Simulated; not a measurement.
**Molecular dynamics of SiNH$_{6}$Cl (part 1 of 3)**

System: SiNH$_{6}$Cl.
Method: RKS PBE0/6-31G*.

It belongs to a series of runs on one base structure; here: dynamics from the highest image of the converged band.

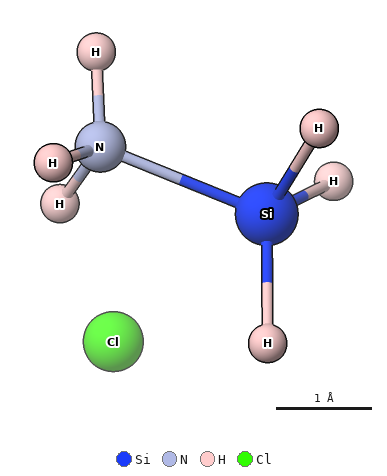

**Figure 1.** The input geometry (ball-and-stick view, seen at a tilt). Bond lengths as drawn: H–N 1.02 to 1.08 Å, H–Si 1.47 to 1.50 Å and N–Si 1.89 Å.

**Input file**
```yaml
crystal:
  periodic: [false, false, false]
  atoms:
    - { symbol: Si, position_ang: [0.042581, -0.031329, 0.084931] }
    - { symbol: "N", position_ang: [0.122943, -0.197203, 1.965372] }
    - { symbol: H, position_ang: [-0.791326, -0.244467, 2.416665] }
    - { symbol: H, position_ang: [0.665799, 0.545978, 2.407069] }
    - { symbol: H, position_ang: [1.370102, 0.286848, -0.464981] }
    - { symbol: H, position_ang: [-0.74635, 1.246885, 0.058561] }
    - { symbol: H, position_ang: [-0.824008, -1.068124, -0.496854] }
    - { symbol: Cl, position_ang: [1.465239, -2.376245, 0.812574] }
    - { symbol: H, position_ang: [0.652218, -1.132244, 2.029961] }
basis:
  gaussian: { orbitals: "6-31G*" }
hamiltonian:
  xc: pbe0
md:
  timestep: 0.5
  n_steps: 200
  ensemble: nve
  temperature: 100.0
  initial_velocities: maxwell_boltzmann
  seed: 9331
```

Launch command:
```bash
dft run input.yaml --threads 1 --pin off --max-ram 2048MiB --backend cpu --events-out ev --progress --plain --runs-dir out
```

**Output**
```
Engine: dft, aarch64-unknown-linux-gnu
Functional definition: PBE0
  parameter a = 0.25
  parameter kappa = 0.804
  parameter beta = 0.06672455060314922
  exchange = (1 - a)*pbe_x(kappa = kappa, mu = beta*pi^2/3) + a*exact_x
  correlation = pbe_c(beta = beta)
725 factors; integrals over basis functions are off by at most 6.4e-4 eV
mean field evaluation 1: about -21975.0471 eV, gradient 3.7e1 eV
mean field evaluation 2: about -21974.3290 eV, gradient 4.2e1 eV
mean field evaluation 4: about -21977.9930 eV, gradient 1.4e0 eV
mean field evaluation 8: about -21978.0134 eV, gradient 7.2e-3 eV
mean field -21978.01338975 eV, -807.6770948408 hartree, gradient 3.6e-5 eV, S^2 0.000000; 0 other end points of the search recorded, 0 dependent functions left out
the calculation of the forces begins
reference -21978.01341416 eV, -807.6770957379 hartree; 22, 22 occupied and 43, 43 virtual orbitals, 725 factors
md step     0: t =     0.00 fs  T =   100.0 K  F+E_penalty+E_count = -21978.01338975 eV  E_kin = 0.090482 eV  conserved = -21977.92290775 eV  (23 SCF iters)
these checks for a lower state are left out or cut short: starts, cluster_reference, orbital_swaps, neighbouring_geometries, increment
725 factors; integrals over basis functions are off by at most 6.4e-4 eV
mean field evaluation 16: about -21978.0114 eV, gradient 9.4e-4 eV
mean field -21978.01144203 eV, -807.6770232634 hartree, gradient 2.3e-5 eV, S^2 0.000000; 0 other end points of the search recorded, 0 dependent functions left out
the calculation of the forces begins
reference -21978.01146646 eV, -807.6770241610 hartree; 22, 22 occupied and 43, 43 virtual orbitals, 725 factors
md step     1: t =     0.50 fs  T =    97.9 K  F+E_penalty+E_count = -21978.01144203 eV  E_kin = 0.088549 eV  conserved = -21977.92289307 eV  (22 SCF iters)
[... from here on the SCF iterations and repeated set-up lines of each step are left out, up to the last step ...]
md step     2: t =     1.00 fs  T =    91.4 K  F+E_penalty+E_count = -21978.00550400 eV  E_kin = 0.082681 eV  conserved = -21977.92282274 eV  (22 SCF iters)
md step     3: t =     1.50 fs  T =    81.8 K  F+E_penalty+E_count = -21977.99672380 eV  E_kin = 0.074012 eV  conserved = -21977.92271176 eV  (22 SCF iters)
md step     4: t =     2.00 fs  T =    71.0 K  F+E_penalty+E_count = -21977.98687154 eV  E_kin = 0.064282 eV  conserved = -21977.92258977 eV  (22 SCF iters)
md step     5: t =     2.50 fs  T =    61.2 K  F+E_penalty+E_count = -21977.97787284 eV  E_kin = 0.055380 eV  conserved = -21977.92249249 eV  (23 SCF iters)
md step     6: t =     3.00 fs  T =    53.9 K  F+E_penalty+E_count = -21977.97125587 eV  E_kin = 0.048808 eV  conserved = -21977.92244816 eV  (22 SCF iters)
md step     7: t =     3.50 fs  T =    50.0 K  F+E_penalty+E_count = -21977.96771746 eV  E_kin = 0.045252 eV  conserved = -21977.92246562 eV  (22 SCF iters)
md step     8: t =     4.00 fs  T =    49.1 K  F+E_penalty+E_count = -21977.96698943 eV  E_kin = 0.044459 eV  conserved = -21977.92253035 eV  (22 SCF iters)
md step     9: t =     4.50 fs  T =    50.2 K  F+E_penalty+E_count = -21977.96805726 eV  E_kin = 0.045445 eV  conserved = -21977.92261270 eV  (22 SCF iters)
md step    10: t =     5.00 fs  T =    51.9 K  F+E_penalty+E_count = -21977.96961233 eV  E_kin = 0.046930 eV  conserved = -21977.92268217 eV  (23 SCF iters)
md step    11: t =     5.50 fs  T =    52.8 K  F+E_penalty+E_count = -21977.97052275 eV  E_kin = 0.047803 eV  conserved = -21977.92271993 eV  (23 SCF iters)
md step    12: t =     6.00 fs  T =    52.4 K  F+E_penalty+E_count = -21977.97013384 eV  E_kin = 0.047410 eV  conserved = -21977.92272337 eV  (23 SCF iters)
md step    13: t =     6.50 fs  T =    50.4 K  F+E_penalty+E_count = -21977.96832291 eV  E_kin = 0.045620 eV  conserved = -21977.92270267 eV  (22 SCF iters)
md step    14: t =     7.00 fs  T =    47.2 K  F+E_penalty+E_count = -21977.96535585 eV  E_kin = 0.042683 eV  conserved = -21977.92267268 eV  (23 SCF iters)
md step    15: t =     7.50 fs  T =    43.1 K  F+E_penalty+E_count = -21977.96166527 eV  E_kin = 0.039020 eV  conserved = -21977.92264518 eV  (24 SCF iters)
md step    16: t =     8.00 fs  T =    38.7 K  F+E_penalty+E_count = -21977.95767086 eV  E_kin = 0.035047 eV  conserved = -21977.92262411 eV  (23 SCF iters)
md step    17: t =     8.50 fs  T =    34.4 K  F+E_penalty+E_count = -21977.95371153 eV  E_kin = 0.031105 eV  conserved = -21977.92260654 eV  (23 SCF iters)
md step    18: t =     9.00 fs  T =    30.4 K  F+E_penalty+E_count = -21977.95008137 eV  E_kin = 0.027494 eV  conserved = -21977.92258691 eV  (23 SCF iters)
md step    19: t =     9.50 fs  T =    27.1 K  F+E_penalty+E_count = -21977.94710683 eV  E_kin = 0.024545 eV  conserved = -21977.92256219 eV  (21 SCF iters)
md step    20: t =    10.00 fs  T =    25.0 K  F+E_penalty+E_count = -21977.94518720 eV  E_kin = 0.022652 eV  conserved = -21977.92253499 eV  (24 SCF iters)
md step    21: t =    10.50 fs  T =    24.6 K  F+E_penalty+E_count = -21977.94475074 eV  E_kin = 0.022237 eV  conserved = -21977.92251379 eV  (22 SCF iters)
md step    22: t =    11.00 fs  T =    26.1 K  F+E_penalty+E_count = -21977.94612710 eV  E_kin = 0.023618 eV  conserved = -21977.92250899 eV  (22 SCF iters)
md step    23: t =    11.50 fs  T =    29.7 K  F+E_penalty+E_count = -21977.94938713 eV  E_kin = 0.026858 eV  conserved = -21977.92252894 eV  (23 SCF iters)
md step    24: t =    12.00 fs  T =    35.0 K  F+E_penalty+E_count = -21977.95421896 eV  E_kin = 0.031644 eV  conserved = -21977.92257523 eV  (23 SCF iters)
md step    25: t =    12.50 fs  T =    41.2 K  F+E_penalty+E_count = -21977.95990736 eV  E_kin = 0.037267 eV  conserved = -21977.92264053 eV  (21 SCF iters)
md step    26: t =    13.00 fs  T =    47.2 K  F+E_penalty+E_count = -21977.96545076 eV  E_kin = 0.042742 eV  conserved = -21977.92270920 eV  (22 SCF iters)
md step    27: t =    13.50 fs  T =    52.0 K  F+E_penalty+E_count = -21977.96980441 eV  E_kin = 0.047043 eV  conserved = -21977.92276133 eV  (22 SCF iters)
md step    28: t =    14.00 fs  T =    54.6 K  F+E_penalty+E_count = -21977.97218678 eV  E_kin = 0.049408 eV  conserved = -21977.92277925 eV  (22 SCF iters)
md step    29: t =    14.50 fs  T =    54.8 K  F+E_penalty+E_count = -21977.97234708 eV  E_kin = 0.049592 eV  conserved = -21977.92275496 eV  (22 SCF iters)
md step    30: t =    15.00 fs  T =    53.0 K  F+E_penalty+E_count = -21977.97068182 eV  E_kin = 0.047987 eV  conserved = -21977.92269513 eV  (21 SCF iters)
md step    31: t =    15.50 fs  T =    50.3 K  F+E_penalty+E_count = -21977.96812665 eV  E_kin = 0.045506 eV  conserved = -21977.92262053 eV  (22 SCF iters)
md step    32: t =    16.00 fs  T =    47.8 K  F+E_penalty+E_count = -21977.96583561 eV  E_kin = 0.043277 eV  conserved = -21977.92255859 eV  (21 SCF iters)
md step    33: t =    16.50 fs  T =    46.7 K  F+E_penalty+E_count = -21977.96476262 eV  E_kin = 0.042231 eV  conserved = -21977.92253158 eV  (21 SCF iters)
md step    34: t =    17.00 fs  T =    47.3 K  F+E_penalty+E_count = -21977.96532201 eV  E_kin = 0.042775 eV  conserved = -21977.92254688 eV  (21 SCF iters)
md step    35: t =    17.50 fs  T =    49.4 K  F+E_penalty+E_count = -21977.96727568 eV  E_kin = 0.044681 eV  conserved = -21977.92259428 eV  (22 SCF iters)
md step    36: t =    18.00 fs  T =    52.2 K  F+E_penalty+E_count = -21977.96988511 eV  E_kin = 0.047233 eV  conserved = -21977.92265243 eV  (22 SCF iters)
md step    37: t =    18.50 fs  T =    54.7 K  F+E_penalty+E_count = -21977.97223692 eV  E_kin = 0.049538 eV  conserved = -21977.92269905 eV  (23 SCF iters)
md step    38: t =    19.00 fs  T =    56.2 K  F+E_penalty+E_count = -21977.97358583 eV  E_kin = 0.050866 eV  conserved = -21977.92271993 eV  (23 SCF iters)
md step    39: t =    19.50 fs  T =    56.2 K  F+E_penalty+E_count = -21977.97357912 eV  E_kin = 0.050867 eV  conserved = -21977.92271249 eV  (22 SCF iters)
md step    40: t =    20.00 fs  T =    54.8 K  F+E_penalty+E_count = -21977.97230529 eV  E_kin = 0.049621 eV  conserved = -21977.92268384 eV  (23 SCF iters)
md step    41: t =    20.50 fs  T =    52.5 K  F+E_penalty+E_count = -21977.97019083 eV  E_kin = 0.047545 eV  conserved = -21977.92264603 eV  (23 SCF iters)
md step    42: t =    21.00 fs  T =    50.0 K  F+E_penalty+E_count = -21977.96781539 eV  E_kin = 0.045204 eV  conserved = -21977.92261135 eV  (24 SCF iters)
md step    43: t =    21.50 fs  T =    47.7 K  F+E_penalty+E_count = -21977.96572104 eV  E_kin = 0.043133 eV  conserved = -21977.92258841 eV  (23 SCF iters)
md step    44: t =    22.00 fs  T =    46.1 K  F+E_penalty+E_count = -21977.96427384 eV  E_kin = 0.041693 eV  conserved = -21977.92258075 eV  (21 SCF iters)
md step    45: t =    22.50 fs  T =    45.3 K  F+E_penalty+E_count = -21977.96360486 eV  E_kin = 0.041018 eV  conserved = -21977.92258676 eV  (21 SCF iters)
md step    46: t =    23.00 fs  T =    45.3 K  F+E_penalty+E_count = -21977.96363091 eV  E_kin = 0.041029 eV  conserved = -21977.92260154 eV  (23 SCF iters)
md step    47: t =    23.50 fs  T =    45.9 K  F+E_penalty+E_count = -21977.96413076 eV  E_kin = 0.041512 eV  conserved = -21977.92261901 eV  (22 SCF iters)
md step    48: t =    24.00 fs  T =    46.6 K  F+E_penalty+E_count = -21977.96483970 eV  E_kin = 0.042205 eV  conserved = -21977.92263470 eV  (21 SCF iters)
md step    49: t =    24.50 fs  T =    47.4 K  F+E_penalty+E_count = -21977.96552138 eV  E_kin = 0.042874 eV  conserved = -21977.92264743 eV  (21 SCF iters)
md step    50: t =    25.00 fs  T =    47.9 K  F+E_penalty+E_count = -21977.96599183 eV  E_kin = 0.043333 eV  conserved = -21977.92265887 eV  (21 SCF iters)
md step    51: t =    25.50 fs  T =    48.0 K  F+E_penalty+E_count = -21977.96610162 eV  E_kin = 0.043431 eV  conserved = -21977.92267056 eV  (23 SCF iters)
md step    52: t =    26.00 fs  T =    47.6 K  F+E_penalty+E_count = -21977.96571804 eV  E_kin = 0.043038 eV  conserved = -21977.92268040 eV  (23 SCF iters)
md step    53: t =    26.50 fs  T =    46.5 K  F+E_penalty+E_count = -21977.96476128 eV  E_kin = 0.042081 eV  conserved = -21977.92268052 eV  (23 SCF iters)
md step    54: t =    27.00 fs  T =    44.9 K  F+E_penalty+E_count = -21977.96331910 eV  E_kin = 0.040658 eV  conserved = -21977.92266066 eV  (23 SCF iters)
md step    55: t =    27.50 fs  T =    43.3 K  F+E_penalty+E_count = -21977.96178788 eV  E_kin = 0.039171 eV  conserved = -21977.92261663 eV  (21 SCF iters)
md step    56: t =    28.00 fs  T =    42.4 K  F+E_penalty+E_count = -21977.96091549 eV  E_kin = 0.038357 eV  conserved = -21977.92255897 eV  (22 SCF iters)
md step    57: t =    28.50 fs  T =    43.2 K  F+E_penalty+E_count = -21977.96162404 eV  E_kin = 0.039110 eV  conserved = -21977.92251369 eV  (23 SCF iters)
md step    58: t =    29.00 fs  T =    46.5 K  F+E_penalty+E_count = -21977.96461196 eV  E_kin = 0.042102 eV  conserved = -21977.92251020 eV  (21 SCF iters)
md step    59: t =    29.50 fs  T =    52.3 K  F+E_penalty+E_count = -21977.96991619 eV  E_kin = 0.047354 eV  conserved = -21977.92256231 eV  (21 SCF iters)
md step    60: t =    30.00 fs  T =    59.7 K  F+E_penalty+E_count = -21977.97670893 eV  E_kin = 0.054051 eV  conserved = -21977.92265747 eV  (21 SCF iters)
md step    61: t =    30.50 fs  T =    67.1 K  F+E_penalty+E_count = -21977.98349212 eV  E_kin = 0.060731 eV  conserved = -21977.92276153 eV  (23 SCF iters)
md step    62: t =    31.00 fs  T =    72.7 K  F+E_penalty+E_count = -21977.98861317 eV  E_kin = 0.065776 eV  conserved = -21977.92283726 eV  (22 SCF iters)
md step    63: t =    31.50 fs  T =    75.1 K  F+E_penalty+E_count = -21977.99083649 eV  E_kin = 0.067975 eV  conserved = -21977.92286130 eV  (22 SCF iters)
md step    64: t =    32.00 fs  T =    73.9 K  F+E_penalty+E_count = -21977.98971420 eV  E_kin = 0.066883 eV  conserved = -21977.92283073 eV  (23 SCF iters)
md step    65: t =    32.50 fs  T =    69.5 K  F+E_penalty+E_count = -21977.98565083 eV  E_kin = 0.062892 eV  conserved = -21977.92275882 eV  (21 SCF iters)
md step    66: t =    33.00 fs  T =    63.1 K  F+E_penalty+E_count = -21977.97971578 eV  E_kin = 0.057050 eV  conserved = -21977.92266611 eV  (22 SCF iters)
md step    67: t =    33.50 fs  T =    56.1 K  F+E_penalty+E_count = -21977.97332915 eV  E_kin = 0.050756 eV  conserved = -21977.92257361 eV  (22 SCF iters)
md step    68: t =    34.00 fs  T =    50.2 K  F+E_penalty+E_count = -21977.96793046 eV  E_kin = 0.045432 eV  conserved = -21977.92249874 eV  (23 SCF iters)
md step    69: t =    34.50 fs  T =    46.7 K  F+E_penalty+E_count = -21977.96469448 eV  E_kin = 0.042240 eV  conserved = -21977.92245444 eV  (23 SCF iters)
md step    70: t =    35.00 fs  T =    46.3 K  F+E_penalty+E_count = -21977.96431903 eV  E_kin = 0.041871 eV  conserved = -21977.92244850 eV  (22 SCF iters)
md step    71: t =    35.50 fs  T =    49.1 K  F+E_penalty+E_count = -21977.96689738 eV  E_kin = 0.044415 eV  conserved = -21977.92248253 eV  (22 SCF iters)
md step    72: t =    36.00 fs  T =    54.5 K  F+E_penalty+E_count = -21977.97188868 eV  E_kin = 0.049337 eV  conserved = -21977.92255189 eV  (22 SCF iters)
md step    73: t =    36.50 fs  T =    61.4 K  F+E_penalty+E_count = -21977.97819611 eV  E_kin = 0.055551 eV  conserved = -21977.92264484 eV  (23 SCF iters)
md step    74: t =    37.00 fs  T =    68.1 K  F+E_penalty+E_count = -21977.98435687 eV  E_kin = 0.061613 eV  conserved = -21977.92274371 eV  (23 SCF iters)
md step    75: t =    37.50 fs  T =    72.9 K  F+E_penalty+E_count = -21977.98882780 eV  E_kin = 0.066001 eV  conserved = -21977.92282713 eV  (23 SCF iters)
md step    76: t =    38.00 fs  T =    74.5 K  F+E_penalty+E_count = -21977.99032769 eV  E_kin = 0.067454 eV  conserved = -21977.92287345 eV  (23 SCF iters)
md step    77: t =    38.50 fs  T =    72.2 K  F+E_penalty+E_count = -21977.98817345 eV  E_kin = 0.065306 eV  conserved = -21977.92286697 eV  (23 SCF iters)
md step    78: t =    39.00 fs  T =    66.0 K  F+E_penalty+E_count = -21977.98251762 eV  E_kin = 0.059713 eV  conserved = -21977.92280421 eV  (23 SCF iters)
md step    79: t =    39.50 fs  T =    57.1 K  F+E_penalty+E_count = -21977.97438783 eV  E_kin = 0.051689 eV  conserved = -21977.92269911 eV  (22 SCF iters)
md step    80: t =    40.00 fs  T =    47.4 K  F+E_penalty+E_count = -21977.96545866 eV  E_kin = 0.042877 eV  conserved = -21977.92258174 eV  (23 SCF iters)
md step    81: t =    40.50 fs  T =    38.8 K  F+E_penalty+E_count = -21977.95758119 eV  E_kin = 0.035093 eV  conserved = -21977.92248855 eV  (22 SCF iters)
md step    82: t =    41.00 fs  T =    32.9 K  F+E_penalty+E_count = -21977.95222138 eV  E_kin = 0.029774 eV  conserved = -21977.92244727 eV  (21 SCF iters)
md step    83: t =    41.50 fs  T =    30.5 K  F+E_penalty+E_count = -21977.95003518 eV  E_kin = 0.027571 eV  conserved = -21977.92246465 eV  (22 SCF iters)
md step    84: t =    42.00 fs  T =    31.2 K  F+E_penalty+E_count = -21977.95076154 eV  E_kin = 0.028236 eV  conserved = -21977.92252512 eV  (23 SCF iters)
md step    85: t =    42.50 fs  T =    34.1 K  F+E_penalty+E_count = -21977.95345308 eV  E_kin = 0.030852 eV  conserved = -21977.92260100 eV  (24 SCF iters)
md step    86: t =    43.00 fs  T =    37.8 K  F+E_penalty+E_count = -21977.95689689 eV  E_kin = 0.034231 eV  conserved = -21977.92266637 eV  (23 SCF iters)
md step    87: t =    43.50 fs  T =    41.2 K  F+E_penalty+E_count = -21977.96001731 eV  E_kin = 0.037311 eV  conserved = -21977.92270653 eV  (23 SCF iters)
md step    88: t =    44.00 fs  T =    43.5 K  F+E_penalty+E_count = -21977.96211582 eV  E_kin = 0.039396 eV  conserved = -21977.92271934 eV  (23 SCF iters)
md step    89: t =    44.50 fs  T =    44.4 K  F+E_penalty+E_count = -21977.96292023 eV  E_kin = 0.040209 eV  conserved = -21977.92271074 eV  (22 SCF iters)
md step    90: t =    45.00 fs  T =    44.0 K  F+E_penalty+E_count = -21977.96250548 eV  E_kin = 0.039817 eV  conserved = -21977.92268871 eV  (23 SCF iters)
```

Cost: the PBE0/6-31G* dynamics run behind this (9 atoms in its input) took 8.5 min of wall time on one thread of Arm Neoverse V1, with a peak memory of 0.12 GiB. The host was shared with other jobs. The program was a development build.
